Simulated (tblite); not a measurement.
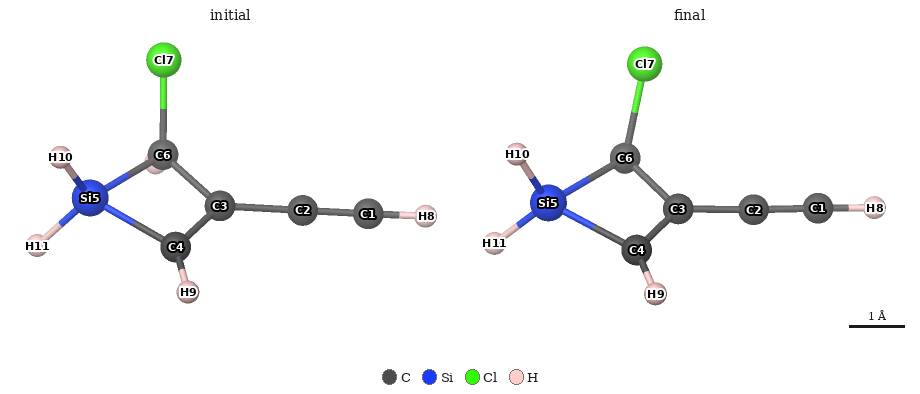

The structure of C5H5ClSi before (left) and after (right) a relaxation, at one scale.

A ball-and-stick model, seen from a free direction.

These are results of tblite, GFN2-xTB geometry optimisation, gas phase, not measurements. 

Summarise the run.

Answer. After 46 geometry steps the energy has fallen by 65.7 kJ/mol. The atom that moves furthest after the best rigid fit is the Cl atom (0.39 Å). By element the largest moves are Cl 0.39 Å, H 0.27 Å, C 0.22 Å, Si 0.10 Å. Near-neighbour distances that change, for instance: C–C 1.536 → 1.400 Å, C–Si 1.881 → 1.945 Å, C–C 1.563 → 1.508 Å, H–Si 1.496 → 1.461 Å. Bond angles that change, for instance: Si–C–Cl 107.5° → 116.5°, C–C–Cl 119.3° → 112.4°, Si–C–H 132.4° → 138.7°. The run took 0.26 s on 1 thread of Arm Neoverse V2, on a shared host.
